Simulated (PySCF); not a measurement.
**AtO (charge −1): density, localisation and related maps**

```xyz
2

At    0.0000    0.0000   -0.1469
O     0.0000    0.0000    1.9281
```

Core potentials replace the inner electrons of At.

These are results of PBE0/aug-cc-pVDZ(-PP), non-relativistic Hamiltonian with scalar-relativistic core potentials where named, at a bond length of 2.075 Å (PySCF 2.14.0), not measurements.

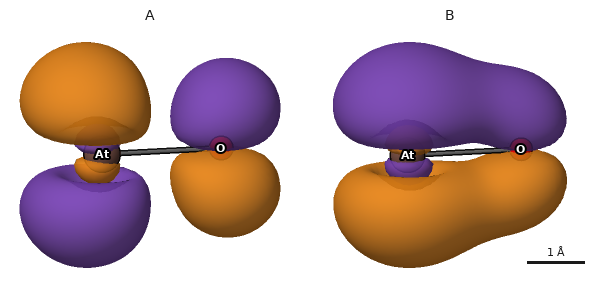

Figure 1. Two frontier orbitals, each drawn at the value that holds 80 % of its norm (orange and purple are the two phases), in no order; of a degenerate pair one member is drawn.

### Label each orbital by symmetry, say whether it is occupied, and order them by energy.

Orbital B: π, occupied, −2.84 eV; bonding, with no node between the atoms.
Orbital A: π, occupied, −0.42 eV; antibonding, with a node between the atoms.

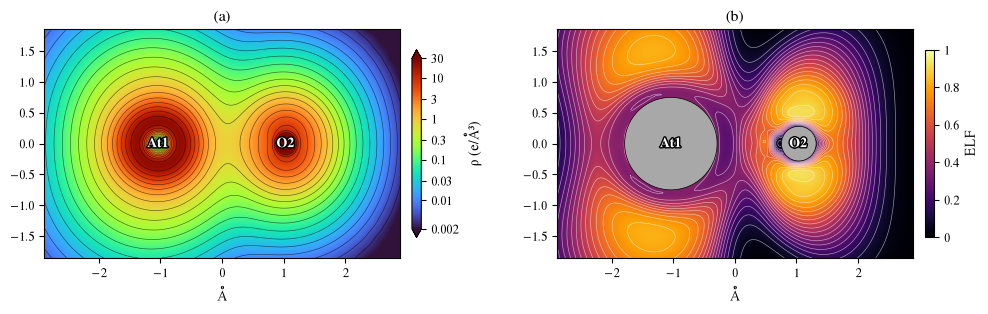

Figure 2. (a) electron density; (b) ELF on a plane that holds the molecular axis. Grey discs cover the atomic cores in the ELF map.

### Read the bonding off the picture.

- The section cuts through At and O sites.
- At–O (2.07 Å): ρ is about 0.82 e/Å³ halfway; the ELF peaks at about 0.70 in the valence shell of O, 0.6 Å from its nucleus, and is about 0.30 at the midpoint.
- The ELF also peaks beside At1 and O2, away from the bonds: lone-pair regions.

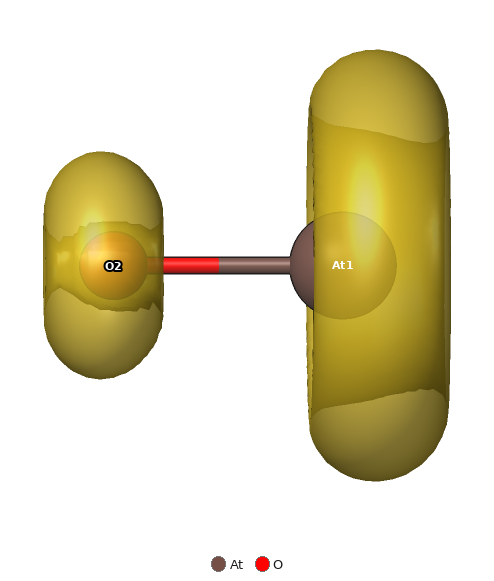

Figure 3. Isosurface of the electron localisation function at 0.75 (yellow), seen from one side. Only the valence region is drawn (cores and ρ < 0.01 e/Å³ removed).

### Describe the localisation domains.

At this value the surface marks out one ring or bowl of non-bonding electrons around At and one region wrapped around O (its lone pairs, merged into a ring or cap).
